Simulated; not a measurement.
# CdO monolayer under uniaxial strain along the armchair direction, normal to a, with the width clamped

Wanted: the shifts of the zone-centre modes of CdO monolayer with strain.

Calculated with an electronic-structure code; DFT LDA, scalar-relativistic, plane waves, PAW; PAW set soft_1.

### Step 1. Set-up

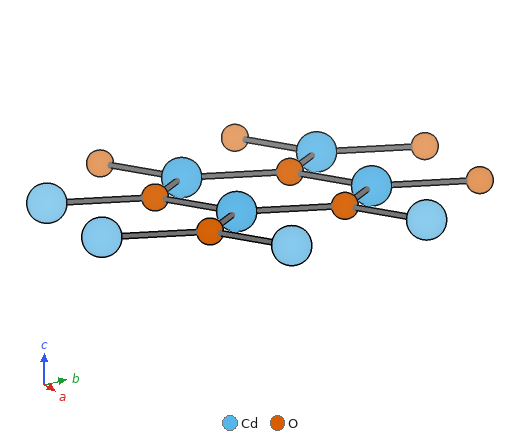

Start, viewed slightly off an axis; cadmium blue, oxygen orange. 2×2×1 cells are drawn. Some periodic images of atoms are drawn too.

The cell holds 2 atoms: 1 Cd and 1 O. Its edges and angles: a = 3.660 Å, b = 3.660 Å, c = 23.800 Å, α = 90.0°, β = 90.0°, γ = 120.0°. Vacuum lies along c. The height across the vacuum is the one that the program set for its solve, not the one typed.

### Step 2. Relaxation

Harmonic phonons are second derivatives at a point where the forces vanish, and they are wanted at zero stress, so atoms and cell are relaxed first. The program lengthens the typed cell of 20.0 Å along the normal to 23.8 Å, as its cut-off of the electrostatics needs, and moves no atom.

input.yaml

```yaml
crystal:
  lattice:
    - [3.66, 0.0, 0.0]
    - [-1.83, 3.16965, 0.0]
    - [0.0, 0.0, 20.0]
  atoms:
    - { symbol: Cd, position: [0.333333, 0.666667, 0.5] }
    - { symbol: O, position: [0.666667, 0.333333, 0.5] }
  periodic: [true, true, false]
kpoints:
  mp_grid: { grid: [9, 9, 1] }
hamiltonian:
  xc: lda
  pseudopotentials: { kind: paw, paw: { folder: soft_1 }, xc_functional: pbe }
scf:
  occupations: { method: gaussian, width: 0.02 }
output:
  forces: true
  stress: true
  eigenvalues: true
  write_density: true
  write_potential: true
  elf: true
  volumetric_format: npy
relax:
  adjacent_minimum: "off"
  f_tol: 0.005
  max_steps: 80
  cell: { stress_2d_tol: 0.02 }
```

On the command line:

```sh
$ dft run input.yaml --threads 4 --pin off --max-ram 16384MiB --backend cpu --events-out ev --progress --plain --runs-dir out
```

Numbers of over 12 decimals in the logs are rounded to 6 here.

Log:

```text
Warning: crystal.periodic: the lattice vector that does not repeat stood 0.000° off the slab's normal, 20.000 Å along it as the deck builds it. The run solves the slab on a vector along the normal, 23.800 Å long, with every atom where it was (on the deck's vector they left 20.00 Å outside them, and the widest stretch free of ions among them is 0.00 Å). A fractional position that the run reports is one of the run's ce [...]
Warning: the atoms were moved onto the symmetric positions of the space group found under crystal.symmetry.tolerance 1.0e-5 (fractional; no operation is sought that the atoms, as they stand in a round, miss by more than twice it, and no atom is moved by as much as it), and the run uses the moved positions. Before a round's move an operation carried an atom to 3.66e-6 Å from where it should land, the largest such dist [...]
crystal.periodic: the lattice vector that does not repeat stood 0.000° off the slab's normal, 20.000 Å along it as the deck builds it. The run solves the slab on a vector along the normal, 23.800 Å long, with every atom where it was (on the deck's vector they left 20.00 Å outside them, and the widest stretch free of ions among them is 0.00 Å). A fractional position that the run reports is one of the run's cell, which [...]
Engine: dft, aarch64-unknown-linux-gnu
Pseudopotentials: kind: paw
Pseudopotential: Cd, paw, valence charge 20, recommended cutoff 420 eV (normal), soft_1/Cd.paw
Pseudopotential: O, paw, valence charge 6, recommended cutoff 420 eV (normal), soft_1/O.paw
Functional definition: SPW92
  exchange = slater_x
  correlation = pw_c
Crystal: 2 atoms, lattice volume = 276.102 Å³
Basis set: ecut = 420 eV, 5347 PW (Γ)
Bands: 17, of which v1, the nominal top of the filled ones, is band 13 counted from 1 (12 counted from 0)
Symmetry: 12 space group operations
Space group: P-6m2 (ITA 187), of the structure as read, at distance tolerance 6.5e-5 Å
k-points: 12 of 81 (time reversal used)
Non-local potential: Cd, projectors of the file, l = 0: 3, l = 1: 2, l = 2: 2, l = 3: 1
Non-local potential: O, projectors of the file, l = 0: 2, l = 1: 2, l = 2: 1
PAW form: soft (Blöchl's): semilocal exchange-correlation on the pseudo side does not see the compensation charge
PAW frozen core: Cd, regenerated for the run's functional, and the local potential with it (the file was generated under x = pbe(κ = 0.804, μ = 0.219515), c = pbe(β = 0.066725))
PAW frozen core: O, regenerated for the run's functional, and the local potential with it (the file was generated under x = pbe(κ = 0.804, μ = 0.219515), c = pbe(β = 0.066725))
PAW one-centre angular grid: Cd, 590 points (default); XC on 64 Gauss nodes
PAW one-centre angular grid: O, 110 points (default); XC on 64 Gauss nodes
Initial density: superposition of atomic densities (neutral atoms: chi_scale 0, normalization atom)
Initial wavefunctions: pseudopotential atomic-orbital guess
Functional: x = slater, c = lda
SCF iter   1: F=—  HF=-8674.068551 eV  |F-HF|=—  |Δ(HF+E_count)|=         —  Δρ=4.94e-2  dr2=8.59e0  ethr=3.10e-3  ⟨swp⟩=8.9  Hψ=1369  notcnv=0
preconditioner: auto → none  [insulator: Δε(μ)=2.604 eV  Ē_g=12.769 eV  σ=0.020 eV  W_gap=1.00  n_scr=12 (ndim 8)  ℏωp=9.5 eV  f_vac=0.816  D(μ)=0.00/eV (n_scr^D=0)  ε∞_Penn≈1.6]
SCF iter   2: F=—  HF=-8673.736849 eV  |F-HF|=—  |Δ(HF+E_count)|=   3.32e-1  Δρ=6.45e-2  dr2=9.68e0  ethr=3.10e-3  ⟨swp⟩=4.3  Hψ=592  notcnv=0  defer=1
preconditioner: auto → LDOS  [metal: Δε(μ)=0.001 eV  Ē_g=11.524 eV  σ=0.020 eV  W_gap=0.02  n_scr=12 (ndim 8)  ℏωp=9.5 eV  f_vac=0.831  D(μ)=1.39/eV (n_scr^D=6)  β→1.0]
SCF iter   3: F=—  HF=-8671.837689 eV  |F-HF|=—  |Δ(HF+E_count)|=    1.90e0  Δρ=5.71e-3  dr2=9.43e-2  ethr=3.10e-3  ⟨swp⟩=3.8  Hψ=557  notcnv=0
SCF iter   4: F=—  HF=-8671.831521 eV  |F-HF|=—  |Δ(HF+E_count)|=   6.17e-3  Δρ=5.01e-3  dr2=1.24e-1  ethr=3.63e-4  ⟨swp⟩=3.2  Hψ=513  notcnv=0
SCF iter   5: F=—  HF=-8671.808099 eV  |F-HF|=—  |Δ(HF+E_count)|=   2.34e-2  Δρ=2.60e-3  dr2=3.22e-2  ethr=3.63e-4  ⟨swp⟩=2.8  Hψ=276  notcnv=0
SCF iter   6: F=—  HF=-8671.802290 eV  |F-HF|=—  |Δ(HF+E_count)|=   5.81e-3  Δρ=5.21e-4  dr2=1.54e-3  ethr=1.24e-4  ⟨swp⟩=3.3  Hψ=331  notcnv=0
SCF iter   7: F=—  HF=-8671.802080 eV  |F-HF|=—  |Δ(HF+E_count)|=   2.10e-4  Δρ=1.19e-4  dr2=4.13e-5  ethr=5.93e-6  ⟨swp⟩=2.4  Hψ=446  notcnv=0
SCF iter   8: F=—  HF=-8671.802096 eV  |F-HF|=—  |Δ(HF+E_count)|=   1.60e-5  Δρ=5.83e-5  dr2=5.37e-6  ethr=1.59e-7  ⟨swp⟩=3.4  Hψ=448  notcnv=0
SCF iter   9: F=—  HF=-8671.802094 eV  |F-HF|=—  |Δ(HF+E_count)|=   1.27e-6  Δρ=2.78e-5  dr2=2.96e-6  ethr=2.07e-8  ⟨swp⟩=2.5  Hψ=340  notcnv=0
SCF iter  10: F=—  HF=-8671.802094 eV  |F-HF|=—  |Δ(HF+E_count)|=   5.17e-7  Δρ=5.35e-6  dr2=1.08e-7  ethr=3.85e-10  ⟨swp⟩=13.5  Hψ=1989  notcnv=0
SCF iter  11: F=-8671.802094 eV  HF=-8671.802094 eV  |F-HF|=1.66e-9  |Δ(HF+E_count)|=   2.00e-8  Δρ=8.14e-7  dr2=1.91e-9  ethr=3.85e-10  ⟨swp⟩=11.3  Hψ=1419  notcnv=0
SCF 1 converged in 11 iterations: F = -8671.802094 eV  dr2 = 1.91e-9
  greatest PAW one-centre occupation: 1.001 electrons in one spin orbital (limit 2), on the Cd atom at site 0 (counted from 0), in its partial waves of l = 0
relax step   1: F+E_penalty+E_count = -8671.80209378 eV  Δ(F+E_penalty+E_count) = +0.000e0 eV  max|allowed force component| = 1.434e-16 eV/Å  Δτ_max = 0.0000 Å  P = -2.828 N/m  Ω = 276.102 Å³  fix = [c, alpha, beta]  reactions: c -0.000 N/m  (11 SCF iters, dr2 threshold 1.00e-7 eV, accepted)
Crystal: 2 atoms, lattice volume = 267.348 Å³
Basis set: ecut = 420 eV, 5143 PW (Γ)
Initial density: handed on by an earlier stage of this run
Initial wavefunctions: those handed on with the density
iter 1 solved again at ethr=6.16e-5 eV; its pass at ethr=3.10e-3 eV (dr2=1.60e-2 eV) is discarded
SCF iter   1: F=—  HF=-8671.852176 eV  |F-HF|=—  |Δ(HF+E_count)|=         —  Δρ=2.44e-3  dr2=1.58e-2  ethr=6.16e-5  ⟨swp⟩=2.1  Hψ=1388  notcnv=0
preconditioner: auto → none  [insulator: Δε(μ)=0.796 eV  Ē_g=12.035 eV  σ=0.020 eV  W_gap=1.00  n_scr=14 (ndim 8)  ℏωp=9.6 eV  f_vac=0.831  D(μ)=0.00/eV (n_scr^D=0)  ε∞_Penn≈1.6]
SCF iter   2: F=—  HF=-8671.852804 eV  |F-HF|=—  |Δ(HF+E_count)|=   6.28e-4  Δρ=2.82e-3  dr2=1.87e-2  ethr=6.09e-5  ⟨swp⟩=2.9  Hψ=383  notcnv=0
SCF iter   3: F=—  HF=-8671.848890 eV  |F-HF|=—  |Δ(HF+E_count)|=   3.91e-3  Δρ=2.87e-4  dr2=1.04e-4  ethr=6.09e-5  ⟨swp⟩=2.8  Hψ=388  notcnv=0
SCF iter   4: F=—  HF=-8671.848876 eV  |F-HF|=—  |Δ(HF+E_count)|=   1.38e-5  Δρ=8.09e-5  dr2=1.28e-5  ethr=4.01e-7  ⟨swp⟩=3.2  Hψ=429  notcnv=0
[...]
Basis set: ecut = 420 eV, 5089 PW (Γ)
iter 1 solved again at ethr=1.75e-5 eV; its pass at ethr=3.10e-3 eV (dr2=4.54e-3 eV) is discarded
SCF iter   1: F=—  HF=-8671.856291 eV  |F-HF|=—  |Δ(HF+E_count)|=         —  Δρ=1.35e-3  dr2=4.78e-3  ethr=1.75e-5  ⟨swp⟩=2.0  Hψ=1376  notcnv=0
preconditioner: auto → none  [insulator: Δε(μ)=0.738 eV  Ē_g=12.076 eV  σ=0.020 eV  W_gap=1.00  n_scr=14 (ndim 8)  ℏωp=9.7 eV  f_vac=0.832  D(μ)=0.00/eV (n_scr^D=0)  ε∞_Penn≈1.6]
SCF iter   2: F=—  HF=-8671.856419 eV  |F-HF|=—  |Δ(HF+E_count)|=   1.28e-4  Δρ=1.52e-3  dr2=5.33e-3  ethr=1.75e-5  ⟨swp⟩=2.5  Hψ=371  notcnv=0
SCF iter   3: F=—  HF=-8671.855281 eV  |F-HF|=—  |Δ(HF+E_count)|=   1.14e-3  Δρ=1.34e-4  dr2=2.24e-5  ethr=1.75e-5  ⟨swp⟩=2.4  Hψ=335  notcnv=0
SCF iter   4: F=—  HF=-8671.855271 eV  |F-HF|=—  |Δ(HF+E_count)|=   9.85e-6  Δρ=5.48e-5  dr2=5.31e-6  ethr=8.63e-8  ⟨swp⟩=3.6  Hψ=437  notcnv=0
SCF iter   5: F=—  HF=-8671.855270 eV  |F-HF|=—  |Δ(HF+E_count)|=   1.30e-6  Δρ=1.27e-5  dr2=2.30e-7  ethr=2.04e-8  ⟨swp⟩=2.6  Hψ=325  notcnv=0
SCF iter   6: F=-8671.855270 eV  HF=-8671.855270 eV  |F-HF|=6.11e-9  |Δ(HF+E_count)|=   5.49e-8  Δρ=2.03e-6  dr2=8.08e-9  ethr=7.69e-10  ⟨swp⟩=14.3  Hψ=1744  notcnv=0
SCF 3 converged in 6 iterations: F = -8671.855270 eV  dr2 = 8.08e-9
relax step   3: F+E_penalty+E_count = -8671.85527007 eV  Δ(F+E_penalty+E_count) = -6.398e-3 eV  max|allowed force component| = 1.743e-16 eV/Å  Δτ_max = 0.0000 Å  P = +0.140 N/m  Ω = 262.771 Å³  energy of the carried Pulay correction = +3.255e-3 eV  fix = [c, alpha, beta]  reactions: c +0.000 N/m  (6 SCF iters, dr2 threshold 2.00e-7 eV, accepted)
[...]
relax step   4: F+E_penalty+E_count = -8671.85523814 eV  Δ(F+E_penalty+E_count) = +3.193e-5 eV  max|allowed force component| = 1.708e-16 eV/Å  Δτ_max = 0.0000 Å  P = +0.004 N/m  Ω = 263.290 Å³  energy of the carried Pulay correction = +3.125e-3 eV  fix = [c, alpha, beta]  reactions: c +0.000 N/m  (5 SCF iters, dr2 threshold 4.87e-8 eV, accepted)
[...]
relax step   5: F+E_penalty+E_count = -8671.85292166 eV  Δ(F+E_penalty+E_count) = +2.316e-3 eV  max|allowed force component| = 1.709e-16 eV/Å  Δτ_max = 0.0000 Å  P = -0.040 N/m  Ω = 263.290 Å³  fix = [c, alpha, beta]  reactions: c -0.000 N/m  stress off target by 3.99e-2 N/m on what of the cell is left free  SCF on the basis re-selected at this cell (its energy is not comparable with the rows above)  (7 SCF iters)
[...]
relax step   6: F+E_penalty+E_count = -8671.85296529 eV  Δ(F+E_penalty+E_count) = -4.362e-5 eV  max|allowed force component| = 1.706e-16 eV/Å  Δτ_max = 0.0000 Å  P = -0.001 N/m  Ω = 263.142 Å³  energy of the carried Pulay correction = +3.559e-5 eV  fix = [c, alpha, beta]  reactions: c -0.000 N/m  (5 SCF iters, dr2 threshold 3.98e-9 eV, accepted)
iter 1 solved again at ethr=1.26e-6 eV; its pass at ethr=3.10e-3 eV (dr2=3.27e-4 eV) is discarded
SCF iter   1: F=—  HF=-8671.852921 eV  |F-HF|=—  |Δ(HF+E_count)|=         —  Δρ=1.01e-6  dr2=8.21e-10  ethr=1.26e-6  ⟨swp⟩=4.7  Hψ=2131  notcnv=0
eigensolver tolerance schedule: the retry pair's looser diagonalisation over-reported the residual by 397921.33 of it (diagonalisation noise at an unbounded share of the residual, at the tolerance the schedule requests for it); recorded, not acted on — ethr = c·dr2/N_el stays at c = 1.0e-1
preconditioner: auto → none  [insulator: Δε(μ)=0.693 eV  Ē_g=12.040 eV  σ=0.020 eV  W_gap=1.00  n_scr=14 (ndim 8)  ℏωp=9.7 eV  f_vac=0.833  D(μ)=0.00/eV (n_scr^D=0)  ε∞_Penn≈1.7]
SCF iter   2: F=—  HF=-8671.852952 eV  |F-HF|=—  |Δ(HF+E_count)|=   3.03e-5  Δρ=5.14e-7  dr2=2.65e-10  ethr=3.16e-12  ⟨swp⟩=6.0  Hψ=785  notcnv=0
SCF iter   3: F=—  HF=-8671.852952 eV  |F-HF|=—  |Δ(HF+E_count)|=  4.73e-11  Δρ=2.90e-7  dr2=5.54e-11  ethr=1.02e-12  ⟨swp⟩=2.2  Hψ=336  notcnv=0
SCF iter   4: F=—  HF=-8671.852952 eV  |F-HF|=—  |Δ(HF+E_count)|=  1.09e-11  Δρ=1.52e-7  dr2=4.26e-11  ethr=1.00e-12  ⟨swp⟩=2.2  Hψ=253  notcnv=0
SCF iter   5: F=—  HF=-8671.852952 eV  |F-HF|=—  |Δ(HF+E_count)|=  7.28e-12  Δρ=6.93e-8  dr2=5.79e-12  ethr=1.00e-12  ⟨swp⟩=1.8  Hψ=232  notcnv=0
SCF iter   6: F=-8671.852952 eV  HF=-8671.852952 eV  |F-HF|=7.28e-12  |Δ(HF+E_count)|=  1.09e-11  Δρ=1.11e-8  dr2=1.32e-13  ethr=1.00e-12  ⟨swp⟩=9.4  Hψ=1197  notcnv=0
SCF 7 converged in 6 iterations: F = -8671.852952 eV  dr2 = 1.32e-13
relax step   7: F+E_penalty+E_count = -8671.85295156 eV  Δ(F+E_penalty+E_count) = +1.373e-5 eV  max|allowed force component| = 1.706e-16 eV/Å  Δτ_max = 0.0000 Å  P = -0.002 N/m  Ω = 263.142 Å³  fix = [c, alpha, beta]  reactions: c -0.000 N/m  stress off target by 1.80e-3 N/m on what of the cell is left free  SCF on the basis re-selected at this cell (its energy is not comparable with the rows above)  (6 SCF iters)
basis re-selected at this cell: Δ(F+E_penalty+E_count) = +1.373e-5 eV, ΔP = -0.000 N/m vs the last step (what re-selecting the basis moved, of the pressure what is left beyond the Pulay correction that the steps carried, after the strain that the cell walked since its last selection, with what the two solves' SCF thresholds leave and, on support functions, any second-order correction that the steps lacked; it is no m [...]
WARN: The output density's exchange-correlation potential varies sharply where the density is thin. Do not read a vacuum level from v_tot or v_xc, or from such a field of the output density. On a cell that repeats whose density bears no net charge and no dipole along the vacuum's axis use v_es (v_loc + v_h of the components); under efield.dipole_correction with no amplitude use v_es + v_field, which holds any externa [...]
SCF converged after 6 iterations
Free energy (F): -8671.852952 eV
Harris-Foulkes:  -8671.852952 eV  (|F-HF|=7.28e-12)
Internal energy: -8671.852952 eV  (E = F + TS)
E sigma→0 (E₀):  -8671.852952 eV
Fermi energy:    -4.878329 eV
--- Per-component energies (eV) ---
  E_band       = -818.810982
  E_kinetic    = 607.075975
  E_local      = -33544.342393  (includes V_loc(G=0)·N_el)
  E_nonlocal   = 183.127370
  E_hartree    = 16411.440209
  E_xc         = -224.530095
  E_vxc        = -284.630018  (∫ρ·V_xc dr)
  E_paw        = -4115.006563  (= ΣΔE_a)
  E_vpaw       = -602.923471  (= ΣTr[D̂ρ^β])
  E_aug_tail   = 0.001159  (compensation charges beyond the density's cutoff)
  E_ewald      = 12009.517895
  E_core_change = 0.863491  (= ΣΔE_core)
  E_smearing   = -0.000000  (= −TS)
  E_closure    = 0.000000  (closes the sum)
  Σ components = -8671.852952   (vs F -8671.852952, Δ=0.00e0)
--- Forces (eV/Å), atoms counted from 1 ---
  atom   1  Cd     0.00000000    -0.00000000     0.00000000
  atom   2  O      0.00000000     0.00000000    -0.00000000
  max |Σ_I F_I| component: 3.26e-16 eV/Å
--- 2D stress c σ (N/m, compression-positive) ---
       -0.001802      -0.000000       0.000000
        0.000000      -0.001802      -0.000000
        0.000000      -0.000000      -0.000000
  P = ½ c Tr σ = -0.0018 N/m
--- Band table (eV; the first three rows and the last of 12) ---
  k-point 0: bands = [... 9 lower, -11.6501, -7.4456, -5.2250, -5.2250, -4.5321, -1.1387 (-1.1389°), -0.0479, 0.3839]
  k-point 1: bands = [... 9 lower, -11.6241, -7.2903, -5.9472, -5.4357, -3.8444, -1.0356 (-1.0357°), 0.1557, 0.5630]
  k-point 2: bands = [... 9 lower, -11.5628, -7.0369, -6.9023, -5.9702, -2.8152, -0.7376 (-0.7376°), 0.7587, 1.1043]
  k-point 11: bands = [... 9 lower, -10.9442, -8.8396, -8.5825, -5.9819, 0.7974, 0.8377, 2.2874, 3.2332]
  ° read free of the cell's end (the report's vacuum.weakly_bound_levels)
--- Relaxed structure (5 steps of the walk, 5 accepted, 2 SCFs on fresh bases) ---
  F+E_penalty+E_count = -8671.85295156 eV   max|allowed force component| = 1.706e-16 eV/Å   (the final SCF, on the basis selected at the relaxed cell)
  cell:  # Å, volume = 263.1421 Å³
    - [3.573069, 0.0, 0]
    - [-1.786534, 3.094368, 0]
    - [0, 0, 23.8]
  atoms:
    - { symbol: Cd, position: [0.333333, 0.666667, 0.420168] }
    - { symbol: O, position: [0.666667, 0.333333, 0.420168] }
```

Elapsed: 12 s, on 4 threads of Arm Neoverse V1, shared host; peak memory 0.49 GiB.

The steps of the relaxation:

| step | energy less that of the first step (eV) | largest force component (eV/Å) | volume (Å³) |
| --- | --- | --- | --- |
| 1 | 0.0000 | 0.0000 | 276.10 |
| 2 | -0.0468 | 0.0000 | 267.35 |
| 3 | -0.0532 | 0.0000 | 262.77 |
| 4 | -0.0531 | 0.0000 | 263.29 |
| 5* | -0.0508 | 0.0000 | 263.29 |
| 6 | -0.0509 | 0.0000 | 263.14 |
| 7* | -0.0509 | 0.0000 | 263.14 |

Relaxation steps marked * repeat the geometry before them on a plane-wave basis chosen anew for their cell, so energy and pressure can jump there.

Forces are held to the 12 operations that the run works with; a distortion that breaks them can't arise in this run.

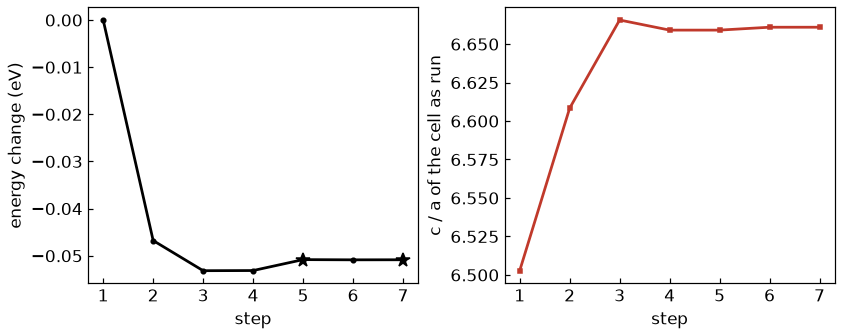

Energy and cell shape along the relaxation. Stars mark steps on a basis chosen anew.

| cell as run | before | after | change |
| --- | --- | --- | --- |
| a (Å) | 3.660 | 3.573 | -2.4 % |
| b (Å) | 3.660 | 3.573 | -2.4 % |

Final coordinates:

```xyz
2
Lattice="3.5731 0.0000 0.0000 -1.7865 3.0944 0.0000 0.0000 0.0000 23.8000" Properties=species:S:1:pos:R:3
Cd    0.0000    2.0629   10.0000
O     1.7865    1.0315   10.0000
```

This step gave:

- gap on the k-mesh: 0.6929 eV
- area per atom: 5.528 Å²

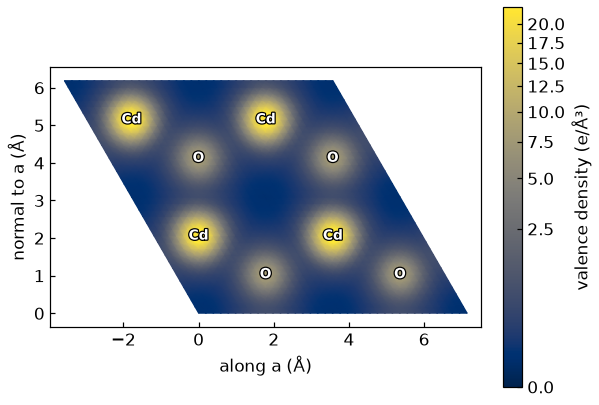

Valence density in the ab plane at fractional z = 0.420, with atoms of Cd and O within 0.2 Å of it. It is the smooth field of the valence electrons, not physical close to the nuclei. The colour scale is stretched toward low values.

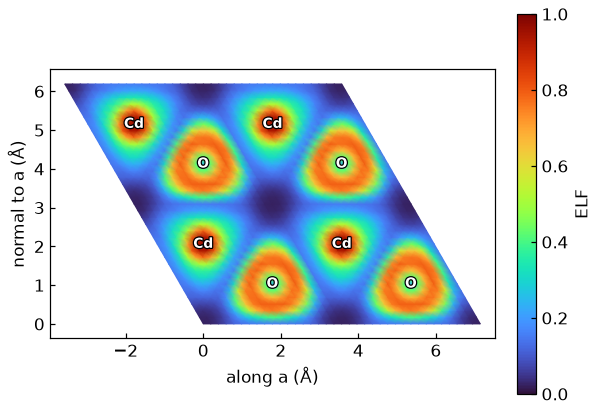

ELF in the ab plane at fractional z = 0.420, with atoms of Cd and O within 0.2 Å of it. It is the smooth field of the valence electrons, not physical close to the nuclei.

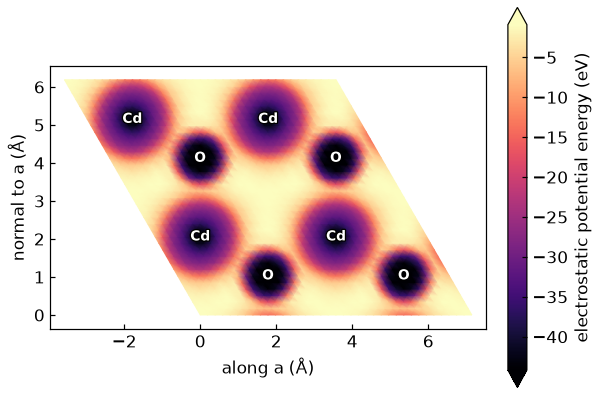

Electrostatic potential energy in the ab plane at fractional z = 0.420, with atoms of Cd and O within 0.2 Å of it. With pseudopotentials it is smooth inside the atoms' cores, unlike the true potential.

(Continued in part 2 of 3.)

[Logs are printed without paths, hosts, clocks, repeated set-up lines and the standing remarks that a program may print on its own settings, such as how far it seeks lower states.]

[Hosts, paths, dates, database ids (printed as entryN), source tags and the programs' standing remarks are cut or masked in the printed files.]
